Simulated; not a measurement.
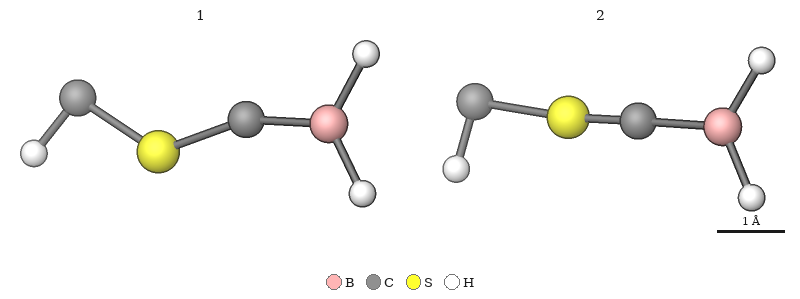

Two geometries of C2H3BS, drawn at one scale. One is the start of a relaxation, the other its converged end. The picture is a ball-and-stick view, seen at a tilt.

The calculation used RKS PBE-D4/def2-SVP. Settings: force threshold 0.03 eV/Å; at most 250 steps.

### Which of the two is the end point?

Structure 1 is the relaxed one. After 11 accepted moves (13 points after the start) the energy has fallen by 551.2 kJ/mol. The largest force component goes from 42 to 0.015 eV/Å. The line search rejected the trial steps at points 9, 12 of the run, counted from 0. The largest move after the best rigid fit is that of the S atom, 0.54 Å. By element the largest moves are S 0.54 Å, H 0.46 Å, C 0.14 Å, B 0.11 Å. Near-neighbour distances that change, for instance: C–S 1.223 → 1.600 Å, C–H 1.060 → 1.121 Å, B–C 1.480 → 1.441 Å, B–H 1.195 → 1.220 Å. Bond angles that change, for instance: C–S–C 174.4° → 132.7°, B–C–S 179.3° → 159.7°, S–C–H 98.2° → 102.1°. The run took 13 s on 2 threads of Arm Neoverse V2 (shared host).
